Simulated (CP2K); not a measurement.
# NEXAFS of 2-acetylfuran from linear-response TDDFT

Wanted: line positions and strengths at the C K edge of 2-acetylfuran.

Program: CP2K 2026.2. Level of theory: linear-response TDDFT with core-valence separation, all-electron GAPW. Results are calculated unless marked as measured.

### Step 1. The starting structure

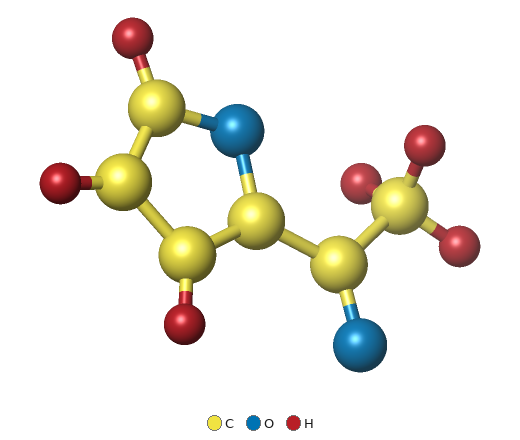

The cell as given, from a free direction (carbon yellow, oxygen blue, hydrogen red).

Bond lengths: C1–C2 1.509 Å, C2–O3 1.232 Å, C2–C4 1.447 Å, C4–C5 1.382 Å, C5–C6 1.415 Å, C6–C7 1.374 Å, C4–O8 1.369 Å, C7–O8 1.358 Å, C1–H9 1.094 Å, C1–H10 1.093 Å, C1–H11 1.093 Å, C5–H12 1.082 Å, C6–H13 1.081 Å, C7–H14 1.081 Å. Angles: C1–C2–O3 120.4°, C1–C2–C4 116.7°, O3–C2–C4 122.9°, C2–C1–H9 109.5°, C2–C1–H10 110.0°, C2–C1–H11 110.0°, H9–C1–H10 108.5°, H9–C1–H11 108.5°, H10–C1–H11 110.2°, C2–C4–C5 131.0°, C2–C4–O8 119.7°, C5–C4–O8 109.4°, C4–C5–C6 106.8°, C4–C5–H12 125.4°.

### Step 2. Relaxing the start structure

The start structure is a rough guess, built from the bonding pattern.

File run.inp:

```
&GLOBAL
  PROJECT mol
  RUN_TYPE GEO_OPT
  PRINT_LEVEL LOW
  PREFERRED_DIAG_LIBRARY SCALAPACK
&END GLOBAL
&MOTION
  &GEO_OPT
    OPTIMIZER BFGS
    MAX_ITER 60
    MAX_FORCE 6.0E-4
    MAX_DR 6.0E-3
    RMS_DR 3.0E-3
  &END GEO_OPT
&END MOTION
&FORCE_EVAL
  &DFT
    BASIS_SET_FILE_NAME BASIS_MOLOPT_UZH
    POTENTIAL_FILE_NAME POTENTIAL_UZH
    CHARGE 0
    &MGRID
      CUTOFF 320
      REL_CUTOFF 40
    &END MGRID
    &SCF
      EPS_SCF 1.0E-6
      MAX_SCF 60
    &END SCF
    &XC
      &XC_FUNCTIONAL PBE
      &END XC_FUNCTIONAL
    &END XC
  &END DFT
  &SUBSYS
    &CELL
      ABC 14 14 14
      PERIODIC XYZ
    &END CELL
    &TOPOLOGY
      &CENTER_COORDINATES
      &END CENTER_COORDINATES
    &END TOPOLOGY
    &COORD
      C    -2.279300    0.502500   -0.051300
      C    -1.304100   -0.646300   -0.124800
      O    -1.710300   -1.801000   -0.261100
      C     0.100400   -0.312600   -0.027400
      C     1.226400   -1.113900   -0.058600
      C     2.342500   -0.254700    0.079500
      C     1.833300    1.017500    0.186500
      O     0.477200    0.994700    0.123100
      H    -3.301100    0.120900   -0.136300
      H    -2.099900    1.199300   -0.874600
      H    -2.180200    1.017100    0.908400
      H     1.227100   -2.190300   -0.168500
      H     3.388200   -0.528300    0.098700
      H     2.279900    1.995100    0.306500
    &END COORD
    &KIND C
      BASIS_SET TZV2P-MOLOPT-PBE-GTH-q4
      POTENTIAL GTH-PBE-q4
    &END KIND
    &KIND O
      BASIS_SET TZV2P-MOLOPT-PBE-GTH-q6
      POTENTIAL GTH-PBE-q6
    &END KIND
    &KIND H
      BASIS_SET TZV2P-MOLOPT-PBE-GTH-q1
      POTENTIAL GTH-PBE-q1
    &END KIND
  &END SUBSYS
&END FORCE_EVAL
```

Launch:

```
> OMP_NUM_THREADS=2 cp2k.psmp -i run.inp -o run.out
```

Numbers of over 12 decimals in the logs are rounded to 6 here.

The log of the run:

```text
 [... set-up and first SCF ...]
    20 DIIS/Diag.  0.60E-06    1.9     0.00000063       -69.7129819039 -1.56E-13
  *** SCF run converged in    20 steps ***
  Electronic density on regular grids:        -41.9999999980        0.0000000020
  Core density on regular grids:               41.9999999974       -0.0000000026
  Total charge density on r-space grids:       -0.0000000007
  Total charge density g-space grids:          -0.0000000007
  Overlap energy of the core charge distribution:               3.23151e-06
[...]
Total charge density on r-space grids:        0.0000000396
  Total charge density g-space grids:           0.0000000396
  Overlap energy of the core charge distribution:               3.04518e-06
  Self energy of the core charge distribution:               -171.511454
  Core Hamiltonian energy:                                     51.604385
  Hartree energy:                                              69.730698
  Exchange-correlation energy:                                -19.538716
  Total energy:                                               -69.715084
 ENERGY| Total FORCE_EVAL ( QS ) energy [hartree]            -69.715084
```

Wall time 10 min (2 threads of Arm Neoverse V1, shared host); peak memory 1.5 GiB.

The optimisation converged. Bond lengths (Å): C1–C2 1.514, C2–O3 1.235, C2–C4 1.466, C4–C5 1.377, C4–O8 1.388, C5–C6 1.422, C6–C7 1.372, C7–O8 1.365, C–H 1.084 to 1.100.

### Step 3. C K edge, PBEh(45%), aug-cc-pVDZ

One atom of each bonding pattern is excited: C1 (bonded to C and 3 H), C2 (bonded to 2 C and O), C4 (bonded to 2 C and O), C5 (bonded to 2 C and H), C6 (bonded to 2 C and H) and C7 (bonded to C, O and H).

File run.inp:

```
&GLOBAL
  PROJECT mol
  RUN_TYPE ENERGY
  PRINT_LEVEL LOW
  PREFERRED_DIAG_LIBRARY SCALAPACK
&END GLOBAL
&FORCE_EVAL
  &DFT
    BASIS_SET_FILE_NAME EMSL_BASIS_SETS
    POTENTIAL_FILE_NAME POTENTIAL
    AUTO_BASIS RI_XAS MEDIUM
    CHARGE 0
    &MGRID
      CUTOFF 300
      REL_CUTOFF 50
      NGRIDS 5
    &END MGRID
    &QS
      METHOD GAPW
    &END QS
    &POISSON
      PERIODIC NONE
      PSOLVER WAVELET
    &END POISSON
    &SCF
      SCF_GUESS ATOMIC
      EPS_SCF 1.0E-07
      MAX_SCF 60
    &END SCF
    &XC
      &XC_FUNCTIONAL
        &HYB_GGA_XC_PBEH
          _BETA 0.45
        &END HYB_GGA_XC_PBEH
      &END XC_FUNCTIONAL
      &HF
        FRACTION 0.45
        &MEMORY
          MAX_MEMORY 4800
        &END MEMORY
      &END HF
    &END XC
    &XAS_TDP
      &DONOR_STATES
        DEFINE_EXCITED BY_INDEX
        ATOM_LIST 1 2 4 5 6 7
        STATE_TYPES 1s 1s 1s 1s 1s 1s
        N_SEARCH 8
        LOCALIZE
      &END DONOR_STATES
      TAMM_DANCOFF T
      N_EXCITED 30
      GRID C 150 200
      &KERNEL
        RI_REGION 3
        &XC_FUNCTIONAL
          &HYB_GGA_XC_PBEH
            _BETA 0.45
          &END HYB_GGA_XC_PBEH
        &END XC_FUNCTIONAL
        &EXACT_EXCHANGE
          FRACTION 0.45
        &END EXACT_EXCHANGE
      &END KERNEL
    &END XAS_TDP
    &LOCALIZE
    &END LOCALIZE
  &END DFT
  &SUBSYS
    &CELL
      ABC 15 15 15
      PERIODIC NONE
    &END CELL
    &TOPOLOGY
      &CENTER_COORDINATES
      &END CENTER_COORDINATES
    &END TOPOLOGY
    &COORD
      C    -2.301805    0.527718   -0.056369
      C    -1.329086   -0.630911   -0.117106
      O    -1.696622   -1.804138   -0.236360
      C     0.102472   -0.326575   -0.027335
      C     1.217847   -1.133798   -0.051462
      C     2.348410   -0.281257    0.079595
      C     1.857548    0.996575    0.177219
      O     0.493559    0.997189    0.113883
      H    -3.322522    0.143954   -0.143806
      H    -2.099247    1.246208   -0.863520
      H    -2.187369    1.077600    0.888944
      H     1.199737   -2.212818   -0.152968
      H     3.393852   -0.568612    0.099988
      H     2.323225    1.968865    0.289296
    &END COORD
    &KIND C
      BASIS_SET aug-cc-pVDZ
      POTENTIAL ALL
    &END KIND
    &KIND O
      BASIS_SET aug-cc-pVDZ
      POTENTIAL ALL
    &END KIND
    &KIND H
      BASIS_SET aug-cc-pVDZ
      POTENTIAL ALL
    &END KIND
  &END SUBSYS
&END FORCE_EVAL
```

The log of the run:

```text
[banner, memory and clock lines left out]
 [... set-up lines ...]
 [... banner ...]
 TOTAL NUMBERS AND MAXIMUM NUMBERS
  Total number of            - Atomic kinds:                                   3
                             - Atoms:                                         14
                             - Shell sets:                                    94
                             - Shells:                                       102
                             - Primitive Cartesian functions:                178
                             - Cartesian basis functions:                    254
                             - Spherical basis functions:                    238
  Maximum angular momentum of the orbital basis functions:                     2
 SCF PARAMETERS         Density guess:                                    ATOMIC
                        max_scf:                                              60
                        max_scf_history:                                       0
                        max_diis:                                              4
                        eps_scf:                                        1.00E-07
                        eps_scf_history:                                0.00E+00
                        eps_diis:                                       1.00E-01
                        eps_eigval:                                     1.00E-05
                        level_shift [a.u.]:                             0.000000
                        Mixing method:                           DIRECT_P_MIXING
                        No outer SCF
 Extrapolation method: initial_guess
 Number of electrons:                                                         58
 Number of occupied orbitals:                                                 29
 Number of molecular orbitals:                                                29
 Number of orbital functions:                                                238
 Number of independent orbital functions:                                    238
 SCF WAVEFUNCTION OPTIMIZATION
  Step     Update method      Time    Convergence         Total energy    Change
     1 P_Mix/Diag. 0.40E+00   31.7     2.07096675      -384.6376350511 -3.85E+02
     2 P_Mix/Diag. 0.40E+00    6.0     1.10368039      -383.4192457425  1.22E+00
     3 P_Mix/Diag. 0.40E+00    5.9     0.62238246      -382.8671580527  5.52E-01
     4 P_Mix/Diag. 0.40E+00    5.8     0.35038987      -382.6037713063  2.63E-01
     5 P_Mix/Diag. 0.40E+00    5.8     0.19732766      -382.4710022928  1.33E-01
     6 P_Mix/Diag. 0.40E+00    5.9     0.11066558      -382.4007339673  7.03E-02
     7 P_Mix/Diag. 0.40E+00    6.0     0.06168523      -382.3620778509  3.87E-02
     8 DIIS/Diag.  0.20E-02    5.9     0.05504135      -382.3401995458  2.19E-02
     9 DIIS/Diag.  0.57E-03    5.8     0.00117604      -382.3094029655  3.08E-02
    10 DIIS/Diag.  0.96E-03    6.0     0.00200714      -382.3094012449  1.72E-06
    11 DIIS/Diag.  0.20E-03    6.0     0.00056223      -382.3094037734 -2.53E-06
    12 DIIS/Diag.  0.35E-04    6.0     0.00006507      -382.3094039074 -1.34E-07
    13 DIIS/Diag.  0.26E-04    6.0     0.00001340      -382.3094039091 -1.62E-09
    14 DIIS/Diag.  0.16E-04    6.0     0.00000582      -382.3094039093 -2.09E-10
    15 DIIS/Diag.  0.26E-05    6.1     0.00000330      -382.3094039094 -9.46E-11
    16 DIIS/Diag.  0.96E-06    6.1     0.00000116      -382.3094039094 -1.06E-11
    17 DIIS/Diag.  0.91E-06    6.0     0.00000080      -382.3094039094 -1.14E-13
    18 DIIS/Diag.  0.14E-06    6.0     0.00000023      -382.3094039094 -7.96E-13
    19 DIIS/Diag.  0.34E-06    6.1     0.00000014      -382.3094039094 -1.14E-13
    20 DIIS/Diag.  0.12E-06    6.0     0.00000007      -382.3094039094  4.55E-13
  *** SCF run converged in    20 steps ***
  Electronic density on regular grids:        -43.1254018077       14.8745981923
  Core density on regular grids:               58.0000000000       -0.0000000000
  Hard and soft densities (Lebedev):         -302.7292695648     -287.8546707009
  Total Rho_soft + Rho1_hard - Rho1_soft      -58.0000006716
  Total charge density (r-space):              -0.0000006716
  Total Rho_soft + Rho0_soft (g-space):        -0.0000007679
  Overlap energy of the core charge distribution:               1.11679e-05
  Self energy of the core charge distribution:               -328.959564
  Core Hamiltonian energy:                                    -54.258550
  Hartree energy:                                             117.126410
  Exchange-correlation energy:                                -11.962718
  Hartree-Fock Exchange energy:                               -22.324395
  GAPW| Exc from hard and soft atomic rho1:                   -17.206991
  GAPW| local Eh = 1 center integrals:                        -64.723606
  Total energy:                                              -382.309404
  !===========================================================================!
  !                              XAS TDP                                      !
  !    Starting TDDFPT driven X-rays absorption spectroscopy calculations     !
  !===========================================================================!
  # Create and initialize the XAS_TDP environment
 LOCALIZE| The spread relative to a set of orbitals is computed
[...]
# Diagonalize localized MOs wrt the KS matrix in the subspace of each excited
    atom for better donor state identification.
  # Assign the relevant subset of the    8  lowest energy MOs to excited atoms
                    Associated    Associated        Distance to   MO spread (Ang^2)
  Spin  MO index    atom index     atom kind    MO center (Ang)   -w_i ln(|z_ij|^2)
     1         3             2             C          7.756E-05           2.755E-02
     1         4             7             C          1.377E-04           2.756E-02
     1         5             4             C          1.289E-04           2.757E-02
     1         6             5             C          2.885E-05           2.757E-02
     1         7             6             C          2.426E-05           2.757E-02
     1         8             1             C          1.602E-05           2.757E-02
  # Integrating the xc kernel on the atomic grids ...
      Excited atom, natoms in RI_REGION:
                 1                    8
                 2                   10
                 4                   11
                 5                    9
                 6                    8
                 7                    7
  # Computing the RI 3-center Coulomb integrals ...
  # Computing the RI 3-center Exchange integrals for batch    1(/   3) of 2 atoms of kind: C
  # Start of calculations for donor state of type 1s for atom   5 of kind C
    The following localized MO(s) have been associated with the donor state(s)
    based on the overlap with the components of a minimal STO basis:
                                             Spin   MO index     overlap(sum)
                                                1          6          0.97497
    The next best overlap for spin 1 is 0.00000 for MO with index    1
    Mulliken population analysis retricted to the associated MO(s) yields:
                                                  Spin  MO index     charge
                                                     1         6      0.973
    Calculations done:
    First singlet XAS excitation energy (eV):                281.066399
  # Start of calculations for donor state of type 1s for atom   7 of kind C
    The following localized MO(s) have been associated with the donor state(s)
    based on the overlap with the components of a minimal STO basis:
                                             Spin   MO index     overlap(sum)
                                                1          4          0.98523
    The next best overlap for spin 1 is 0.00000 for MO with index    1
    Mulliken population analysis retricted to the associated MO(s) yields:
                                                  Spin  MO index     charge
                                                     1         4      0.984
    Calculations done:
    First singlet XAS excitation energy (eV):                282.402308
  # Computing the RI 3-center Exchange integrals for batch    2(/   3) of 2 atoms of kind: C
  # Start of calculations for donor state of type 1s for atom   4 of kind C
    The following localized MO(s) have been associated with the donor state(s)
    based on the overlap with the components of a minimal STO basis:
                                             Spin   MO index     overlap(sum)
                                                1          5          0.98556
    The next best overlap for spin 1 is 0.00000 for MO with index    1
    Mulliken population analysis retricted to the associated MO(s) yields:
                                                  Spin  MO index     charge
                                                     1         5      0.985
    Calculations done:
    First singlet XAS excitation energy (eV):                282.335990
  # Start of calculations for donor state of type 1s for atom   6 of kind C
    The following localized MO(s) have been associated with the donor state(s)
    based on the overlap with the components of a minimal STO basis:
                                             Spin   MO index     overlap(sum)
                                                1          7          0.97914
    The next best overlap for spin 1 is 0.00000 for MO with index    1
    Mulliken population analysis retricted to the associated MO(s) yields:
                                                  Spin  MO index     charge
                                                     1         7      0.978
    Calculations done:
    First singlet XAS excitation energy (eV):                282.047442
  # Computing the RI 3-center Exchange integrals for batch    3(/   3) of 2 atoms of kind: C
  # Start of calculations for donor state of type 1s for atom   1 of kind C
    The following localized MO(s) have been associated with the donor state(s)
    based on the overlap with the components of a minimal STO basis:
                                             Spin   MO index     overlap(sum)
                                                1          8          0.98965
    The next best overlap for spin 1 is 0.00000 for MO with index    1
    Mulliken population analysis retricted to the associated MO(s) yields:
                                                  Spin  MO index     charge
                                                     1         8      0.989
    Calculations done:
    First singlet XAS excitation energy (eV):                282.211166
  # Start of calculations for donor state of type 1s for atom   2 of kind C
    The following localized MO(s) have been associated with the donor state(s)
    based on the overlap with the components of a minimal STO basis:
                                             Spin   MO index     overlap(sum)
                                                1          3          0.98970
    The next best overlap for spin 1 is 0.00000 for MO with index    1
    Mulliken population analysis retricted to the associated MO(s) yields:
                                                  Spin  MO index     charge
                                                     1         3      0.989
    Calculations done:
    First singlet XAS excitation energy (eV):                281.917490
  !===========================================================================!
  !     End of TDDFPT driven X-rays absorption spectroscopy calculations      !
  !===========================================================================!
 ENERGY| Total FORCE_EVAL ( QS ) energy [hartree]           -382.309404
```

Run time: 3 min. Hardware: 2 threads; peak memory 3.3 GiB.

238 basis functions. The leading line of an atom is its first one with 35 % of the strongest within 2.5 eV of its lowest line over the strength cut. The first lines with a strength over 0.0015, states within 0.01 eV together:

| atom | energy (eV) | states | strength, one atom |
| --- | --- | --- | --- |
| C1 (bonded to C and 3 H) | 284.02 | 1 | 0.0053 |
|  | 284.66 | 1 | 0.0207 |
|  | 284.90 | 1 | 0.0204 |
|  | 285.38 | 1 | 0.0024 |
|  | 285.50 | 2 | 0.0030 |
|  | 285.81 | 1 | 0.0025 |
|  | 286.22 | 1 | 0.0019 |
| C2 (bonded to 2 C and O) | 281.92 | 1 | 0.0625 |
|  | 287.01 | 1 | 0.0105 |
|  | 288.12 | 1 | 0.0020 |
|  | 288.37 | 1 | 0.0021 |
|  | 288.56 | 1 | 0.0046 |
|  | 289.40 | 1 | 0.0028 |
|  | 289.47 | 1 | 0.0054 |
| C4 (bonded to 2 C and O) | 282.34 | 1 | 0.0295 |
|  | 285.39 | 1 | 0.0242 |
|  | 286.06 | 1 | 0.0147 |
|  | 286.67 | 1 | 0.0089 |
|  | 286.81 | 1 | 0.0274 |
|  | 287.07 | 1 | 0.0034 |
|  | 287.92 | 1 | 0.0038 |
| C5 (bonded to 2 C and H) | 281.07 | 1 | 0.0452 |
|  | 284.44 | 1 | 0.0067 |
|  | 284.87 | 1 | 0.0072 |
|  | 285.60 | 1 | 0.0042 |
|  | 286.07 | 1 | 0.0047 |
|  | 286.21 | 1 | 0.0038 |
|  | 286.24 | 1 | 0.0020 |
| C6 (bonded to 2 C and H) | 282.05 | 1 | 0.0389 |
|  | 282.99 | 1 | 0.0153 |
|  | 284.48 | 1 | 0.0104 |
|  | 285.46 | 1 | 0.0021 |
|  | 285.95 | 1 | 0.0015 |
|  | 286.14 | 1 | 0.0042 |
|  | 286.62 | 1 | 0.0025 |
| C7 (bonded to C, O and H) | 282.40 | 1 | 0.0523 |
|  | 285.80 | 1 | 0.0054 |
|  | 285.92 | 1 | 0.0161 |
|  | 286.69 | 1 | 0.0123 |
|  | 287.04 | 1 | 0.0024 |
|  | 287.39 | 2 | 0.0149 |
|  | 287.85 | 1 | 0.0016 |

On this uncorrected scale the thresholds (GW2X ionisation energy less its shift, from the run below) lie at C1 286.0, C2 288.7, C4 287.8, C5 286.6, C6 286.5 and C7 288.1 eV; lines above them are discretised continuum.

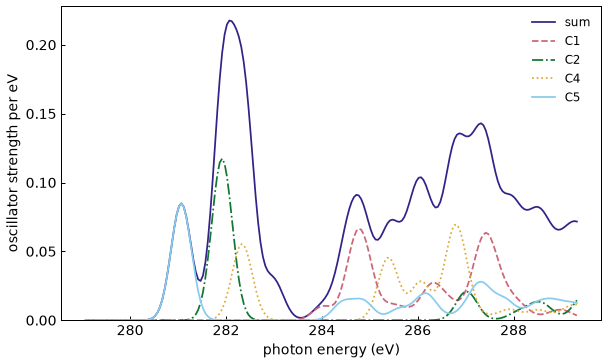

The C K spectrum of all atoms, Gaussian full width 0.5 eV.

(Part 1 of 2 ends here.)

[Banner, clock and machine lines of the logs are left out without a mark of their own.]

[Logs are printed without paths, hosts, clocks, repeated set-up lines and the standing remarks that a program may print on its own settings, such as how far it seeks lower states.]

[Hosts, paths, dates, database ids (printed as entryN), source tags and the programs' standing remarks are cut or masked in the printed files.]
